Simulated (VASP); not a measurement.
# Si4Br: geometry relaxation (part 1 of 3)

System: Si4Br (slab, 10 atoms in the cell).
Method: Kohn-Sham DFT of a periodic cell, PBE, VASP PAW PBE potentials, recommended, no spin polarisation (VASP 6.6.1).

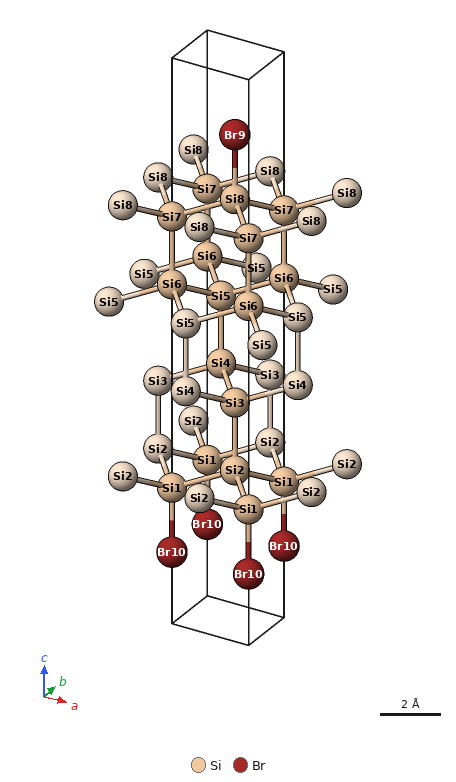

Fig. 1: The starting structure (ball-and-stick view of the cell of the calculation, seen slightly off an axis; neighbours outside the cell are drawn fainter; atoms are numbered from 1 in the order of the input).

INCAR
```
SYSTEM = Si4Br
ALGO     = Fast           ! electronic algorithm
DIPOL    = 0.5 0.5 0.500
EDIFF    = 1E-6           ! SCF threshold, eV
EDIFFG   = -0.01          ! ionic threshold
ENCUT    = 520            ! plane-wave cutoff, eV
GGA      = PE             ! functional
IBRION   = 2              ! ionic algorithm
IDIPOL   = 3            
ISIF     = 2              ! what is computed and relaxed
ISMEAR   = 0              ! smearing method
KPAR     = 4            
LASPH    = .TRUE.         ! aspherical terms in the spheres
LCHARG   = .FALSE.        ! write CHGCAR
LDIPOL   = .TRUE.       
LREAL    = .FALSE.        ! projectors in reciprocal space
LWAVE    = .FALSE.        ! write WAVECAR
NELM     = 120            ! most SCF steps
NSW      = 90             ! ionic steps
PREC     = Accurate       ! precision mode
SIGMA    = 0.03           ! smearing width, eV
```

KPOINTS
```
k-points
0
G
  8 8 1
  0 0 0
```

POSCAR
```
Si4Br
1.0
    3.8668983000      0.0000000000      0.0000000000
   -1.9334491000      3.3488322000      0.0000000000
    0.0000000000      0.0000000000     19.7612019600
Si Br
8 2
Direct
    0.0000000000      0.0000000000      0.2403699900
    0.6666670000      0.3333330000      0.2803134600
    0.6666670000      0.3333330000      0.4001438700
    0.3333330000      0.6666670000      0.4400873400
    0.3333330000      0.6666670000      0.5599177500
    0.0000000000      0.0000000000      0.5998612200
    0.0000000000      0.0000000000      0.7196865400
    0.6666670000      0.3333330000      0.7596300100
    0.6666670000      0.3333330000      0.8734894800
    0.0000000000      0.0000000000      0.1265105200
```

Launched with:
```bash
cat potpaw_PBE.64/Si/POTCAR potpaw_PBE.64/Br/POTCAR > POTCAR
mpirun -np 4 vasp_std > vasp.out
```

OSZICAR
```
N       E                     dE             d eps       ncg     rms          rms(c)
DAV:   1     0.197351832761E+03    0.19735E+03   -0.17978E+04   580   0.130E+03
DAV:   2    -0.289524739516E+02   -0.22630E+03   -0.21805E+03   723   0.203E+02
DAV:   3    -0.485004987143E+02   -0.19548E+02   -0.19163E+02   728   0.581E+01
DAV:   4    -0.491442938247E+02   -0.64380E+00   -0.64082E+00   752   0.121E+01
DAV:   5    -0.491651773536E+02   -0.20884E-01   -0.20864E-01   849   0.217E+00    0.117E+01
RMM:   6    -0.486198048263E+02    0.54537E+00   -0.36891E-01   580   0.227E+00    0.702E+00
RMM:   7    -0.483955477274E+02    0.22426E+00   -0.92323E-01   598   0.361E+00    0.561E-01
RMM:   8    -0.483973408121E+02   -0.17931E-02   -0.77341E-02   587   0.136E+00    0.202E-01
RMM:   9    -0.483996069034E+02   -0.22661E-02   -0.20733E-02   657   0.611E-01    0.196E-01
RMM:  10    -0.483999042459E+02   -0.29734E-03   -0.23466E-03   638   0.254E-01    0.121E-01
RMM:  11    -0.483999682587E+02   -0.64013E-04   -0.14774E-03   597   0.182E-01    0.219E-02
RMM:  12    -0.483999908412E+02   -0.22583E-04   -0.32591E-04   718   0.881E-02    0.396E-02
RMM:  13    -0.483999986664E+02   -0.78252E-05   -0.45117E-05   669   0.271E-02    0.544E-02
RMM:  14    -0.483999923408E+02    0.63256E-05   -0.13412E-05   582   0.182E-02    0.255E-02
RMM:  15    -0.483999890163E+02    0.33245E-05   -0.80353E-06   513   0.106E-02    0.141E-02
RMM:  16    -0.483999890961E+02   -0.79812E-07   -0.10703E-06   353   0.498E-03
   1 F= -.48399989E+02 E0= -.48399989E+02  d E =-.484000E+02
       N       E                     dE             d eps       ncg     rms          rms(c)
DAV:   1    -0.484020865283E+02   -0.20975E-02   -0.13222E-01   688   0.159E+00    0.300E-01
RMM:   2    -0.484026681165E+02   -0.58159E-03   -0.68261E-03   586   0.402E-01    0.446E-02
RMM:   3    -0.484027460184E+02   -0.77902E-04   -0.11191E-03   647   0.181E-01    0.540E-02
RMM:   4    -0.484027496324E+02   -0.36139E-05   -0.18851E-04   635   0.765E-02    0.303E-02
RMM:   5    -0.484027528338E+02   -0.32015E-05   -0.41969E-05   612   0.351E-02    0.430E-03
RMM:   6    -0.484027536423E+02   -0.80845E-06   -0.13623E-05   585   0.171E-02    0.309E-03
RMM:   7    -0.484027538405E+02   -0.19826E-06   -0.19069E-06   372   0.742E-03
   2 F= -.48402754E+02 E0= -.48402754E+02  d E =-.276474E-02
       N       E                     dE             d eps       ncg     rms          rms(c)
DAV:   1    -0.484028922565E+02   -0.13861E-03   -0.16609E-02   680   0.563E-01    0.108E-01
RMM:   2    -0.484029662410E+02   -0.73985E-04   -0.85562E-04   586   0.144E-01    0.161E-02
RMM:   3    -0.484029763259E+02   -0.10085E-04   -0.13847E-04   639   0.647E-02    0.186E-02
RMM:   4    -0.484029772279E+02   -0.90203E-06   -0.23227E-05   616   0.272E-02    0.106E-02
RMM:   5    -0.484029778740E+02   -0.64605E-06   -0.48831E-06   490   0.125E-02
   3 F= -.48402978E+02 E0= -.48402978E+02  d E =-.298878E-02
       N       E                     dE             d eps       ncg     rms          rms(c)
DAV:   1    -0.484033912064E+02   -0.41398E-03   -0.16112E-02   630   0.577E-01    0.754E-02
RMM:   2    -0.484034556867E+02   -0.64480E-04   -0.83021E-04   584   0.151E-01    0.198E-02
RMM:   3    -0.484034658677E+02   -0.10181E-04   -0.14238E-04   627   0.679E-02    0.202E-02
RMM:   4    -0.484034662007E+02   -0.33299E-06   -0.26735E-05   617   0.300E-02    0.743E-03
RMM:   5    -0.484034670013E+02   -0.80059E-06   -0.65251E-06   514   0.144E-02
   4 F= -.48403467E+02 E0= -.48403467E+02  d E =-.489127E-03
       N       E                     dE             d eps       ncg     rms          rms(c)
DAV:   1    -0.484035367010E+02   -0.70500E-04   -0.91880E-03   650   0.436E-01    0.578E-02
RMM:   2    -0.484035748727E+02   -0.38172E-04   -0.48026E-04   584   0.115E-01    0.148E-02
RMM:   3    -0.484035809385E+02   -0.60658E-05   -0.82419E-05   623   0.519E-02    0.150E-02
RMM:   4    -0.484035812739E+02   -0.33545E-06   -0.15927E-05   607   0.233E-02    0.566E-03
RMM:   5    -0.484035817600E+02   -0.48603E-06   -0.37921E-06   448   0.112E-02
   5 F= -.48403582E+02 E0= -.48403582E+02  d E =-.603886E-03
       N       E                     dE             d eps       ncg     rms          rms(c)
DAV:   1    -0.484036285230E+02   -0.47249E-04   -0.70207E-03   605   0.367E-01    0.612E-02
RMM:   2    -0.484036592222E+02   -0.30699E-04   -0.34812E-04   585   0.946E-02    0.102E-02
RMM:   3    -0.484036636666E+02   -0.44444E-05   -0.54907E-05   636   0.424E-02    0.128E-02
RMM:   4    -0.484036639118E+02   -0.24517E-06   -0.97430E-06   557   0.181E-02
   6 F= -.48403664E+02 E0= -.48403664E+02  d E =-.821518E-04
```

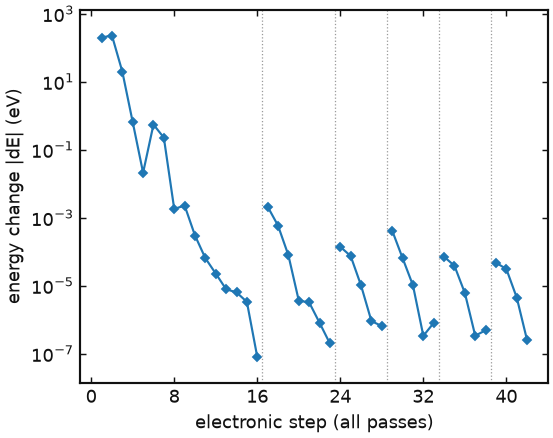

Fig. 2: Convergence of the self-consistent field: energy change |dE| against the electronic step. Each stretch between dotted lines is the SCF of one geometry step of a relaxation. The 6 ionic steps take 4 to 16 electronic steps each. The density is held fixed in the first few steps, and dE rises again when its update begins.

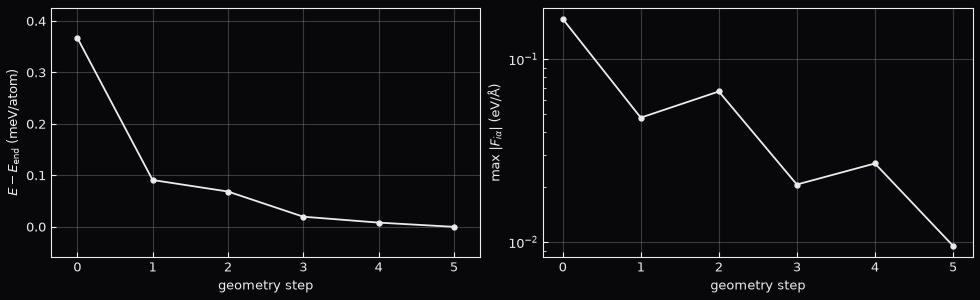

Fig. 3: Progress of the relaxation, step by step (steps are counted from 0). The largest moves, 0.013 Å, are those of Br9 and Br10. Largest moves by element: Br 0.013 Å, Si 0.011 Å. The cell doesn't change. Among the contacts that change: Si1–Br10 2.250 → 2.243 Å, Si1–Si2 2.368 → 2.362 Å, Si2–Si3 2.368 → 2.373 Å. After 5 geometry steps the energy has fallen by 0.4 meV per atom. Largest force component: 0.17 eV/Å at the start, 0.0096 eV/Å at the end. (Atoms are counted from 1 in the order of the input.)

Parts of OUTCAR
```
SYSTEM = Si4Br
   EDIFF = 1E-6
   EDIFFG = -0.01
   ENCUT = 520
   GGA = PE
   IBRION = 2
   ISIF = 2
   ISMEAR = 0
   LASPH = .TRUE.
   LREAL = .FALSE.
   NELM = 120
   NSW = 90
   PREC = Accurate

 ion  position               nearest neighbor table
   1  0.000  0.000  0.240-  10 2.25   2 2.37   2 2.37   2 2.37
   2  0.667  0.333  0.280-   1 2.37   1 2.37   1 2.37   3 2.37
   3  0.667  0.333  0.400-   4 2.37   4 2.37   4 2.37   2 2.37
   4  0.333  0.667  0.440-   3 2.37   3 2.37   3 2.37   5 2.37
   5  0.333  0.667  0.560-   6 2.37   6 2.37   6 2.37   4 2.37
   6  0.000  0.000  0.600-   7 2.37   5 2.37   5 2.37   5 2.37
   7  0.000  0.000  0.720-   6 2.37   8 2.37   8 2.37   8 2.37
   8  0.667  0.333  0.760-   9 2.25   7 2.37   7 2.37   7 2.37
   9  0.667  0.333  0.873-   8 2.25
  10  0.000  0.000  0.127-   1 2.25

  LATTYP: Found a hexagonal cell.
 ALAT       =     3.8668983000
 C/A-ratio  =     5.1103495429

  Lattice vectors:

 A1 = (   3.8668983000,   0.0000000000,   0.0000000000)
 A2 = (  -1.9334491000,   3.3488322000,   0.0000000000)
 A3 = (   0.0000000000,   0.0000000000,  19.7612019600)

Analysis of symmetry for initial positions (statically):
=====================================================================
 Subroutine PRICEL returns:
 Original cell was already a primitive cell.

 Routine SETGRP: Setting up the symmetry group for a
 hexagonal supercell.

 Subroutine GETGRP returns: Found 12 space group operations
 (whereof  6 operations were pure point group operations)
 out of a pool of 24 trial point group operations.

The static configuration has the point symmetry C_3v.
 The point group associated with its full space group is D_3d.

Analysis of symmetry for dynamics (positions and initial velocities):
=====================================================================
 Subroutine PRICEL returns:
 Original cell was already a primitive cell.

 Routine SETGRP: Setting up the symmetry group for a
 hexagonal supercell.

 Subroutine GETGRP returns: Found 12 space group operations
 (whereof  6 operations were pure point group operations)
 out of a pool of 24 trial point group operations.

The dynamic configuration has the point symmetry C_3v.
 The point group associated with its full space group is D_3d.

 Subroutine INISYM returns: Found 12 space group operations
 (whereof  6 operations are pure point group operations),
 and found     1 'primitive' translations

----------------------------------------------------------------------------------------

                                     Primitive cell

  volume of cell :     255.8995

  direct lattice vectors                    reciprocal lattice vectors
     3.866898300  0.000000000  0.000000000     0.258605198  0.149305775  0.000000000
    -1.933449100  3.348832200  0.000000000     0.000000000  0.298611558  0.000000000
     0.000000000  0.000000000 19.761201960     0.000000000  0.000000000  0.050604209

  length of vectors
     3.866898300  3.866898308 19.761201960     0.298611558  0.298611558  0.050604209

  position of ions in fractional coordinates (direct lattice)
     0.000000000  0.000000000  0.240369990
     0.666667000  0.333333000  0.280313460
     0.666667000  0.333333000  0.400143870
     0.333333000  0.666667000  0.440087340
     0.333333000  0.666667000  0.559917750
     0.000000000  0.000000000  0.599861220
     0.000000000  0.000000000  0.719686540
     0.666667000  0.333333000  0.759630010
     0.666667000  0.333333000  0.873489480
     0.000000000  0.000000000  0.126510520

  ion indices of the primitive-cell ions
   primitive index   ion index
                 1           1
                 2           2
                 3           3
                 4           4
                 5           5
                 6           6
                 7           7
                 8           8
                 9           9
                10          10

----------------------------------------------------------------------------------------

 KPOINTS: k-points

Automatic generation of k-mesh.
 Grid dimensions read from file:
 generate k-points for:    8    8    1

 Generating k-lattice:

  Cartesian coordinates                     Fractional coordinates (reciprocal lattice)
     0.032325650  0.018663222  0.000000000     0.125000000  0.000000000  0.000000000
     0.000000000  0.037326445  0.000000000     0.000000000  0.125000000  0.000000000
     0.000000000  0.000000000  0.050604209     0.000000000  0.000000000  1.000000000

  Length of vectors
     0.037326445  0.037326445  0.050604209

  Shift w.r.t. Gamma in fractional coordinates (k-lattice)
     0.000000000  0.000000000  0.000000000

 Subroutine IBZKPT returns following result:
 ===========================================

 Found     10 irreducible k-points:

 Following reciprocal coordinates:
            Coordinates               Weight
  0.000000  0.000000  0.000000      1.000000
  0.125000  0.000000  0.000000      6.000000
  0.250000  0.000000  0.000000      6.000000
  0.375000  0.000000  0.000000      6.000000
  0.500000  0.000000  0.000000      3.000000
  0.125000  0.125000  0.000000      6.000000
  0.250000  0.125000  0.000000     12.000000
  0.375000  0.125000  0.000000     12.000000
  0.250000  0.250000  0.000000      6.000000
  0.375000  0.250000  0.000000      6.000000
   k-points           NKPTS =     10   k-points in BZ     NKDIM =     10   number of bands    NBANDS=     29
   number of dos      NEDOS =    301   number of ions     NIONS =     10
   total plane-waves  NPLWV = 135000
   dimension x,y,z NGX =    30 NGY =   30 NGZ =  150
   dimension x,y,z NGXF=    60 NGYF=   60 NGZF=  300
   ions per type =               8   2
   NGX,Y,Z   is equivalent  to a cutoff of  12.90, 12.90, 12.62 a.u.
   NGXF,Y,Z  is equivalent  to a cutoff of  25.80, 25.80, 25.24 a.u.
 SYSTEM =  Si4Br
   PREC   = accura    normal or accurate (medium, high low for compatibility)
   ISTART =      0    job   : 0-new  1-cont  2-samecut
   ICHARG =      2    charge: 1-file 2-atom 10-const
   ISPIN  =      1    spin polarized calculation?
   LNONCOLLINEAR =      F non collinear calculations
   LSORBIT =      F    spin-orbit coupling
   LASPH  =      T    aspherical Exc in radial PAW
   ENCUT  =  520.0 eV  38.22 Ry    6.18 a.u.   7.19  7.19 36.74*2*pi/ulx,y,z
   NELM   =    120;   NELMIN=  2; NELMDL= -5     # of ELM steps
   EDIFF  = 0.1E-05   stopping-criterion for ELM
   LREAL  =      F    real-space projection
   EDIFFG = -.1E-01   stopping-criterion for IOM
   NSW    =     90    number of steps for IOM
   IBRION =      2    ionic relax: 0-MD 1-quasi-New 2-CG
   NFREE  =      1    steps in history (QN), initial steepest desc. (CG)
   ISIF   =      2    stress and relaxation
   ISYM   =      2    0-nonsym 1-usesym 2-fastsym
   POTIM  = 0.5000    time-step for ionic-motion
   TEBEG  =    0.0;   TEEND  =   0.0 temperature during run
   PSTRESS=    0.0 pullay stress
   NELECT =      46.0000    total number of electrons
   NUPDOWN=      -1.0000    fix difference up-down
   EMIN   =  10.00;   EMAX   =-10.00  energy-range for DOS
   EFERMI =   0.00;   METHOD = LEGACY
   ISMEAR =     0;   SIGMA  =   0.03  broadening in eV -4-tet -1-fermi 0-gaus
   EFERMI_NEDOS =   21; number of points for ismear=-14 and -15
   IALGO  =     68    algorithm
   IMIX   =      4    mixing-type and parameters
     AMIX     =   0.40;   BMIX     =  1.00
     AMIX_MAG =   1.60;   BMIX_MAG =  1.00
  volume/ion in A,a.u.               =      25.59       172.69
  Fermi-wavevector in a.u.,A,eV,Ry     =   0.923927  1.745969 11.614490  0.853641
  Thomas-Fermi vector in A             =   2.049617
   LORBIT       =      0    0 simple, 1 ext, 2 COOP (PROOUT), +10 PAW based schemes
   GGA     = PE    functional components
   LHFCALC =     F    Hartree Fock is set to
   AEXX    =    0.0000 exact exchange contribution
```

Run time: the PBE relaxation behind this (10 atoms in its input) took 1.8 min of wall time on 4 MPI ranks of Intel Xeon Platinum 8375C (Ice Lake). The host was shared with other jobs, which can slow a run.
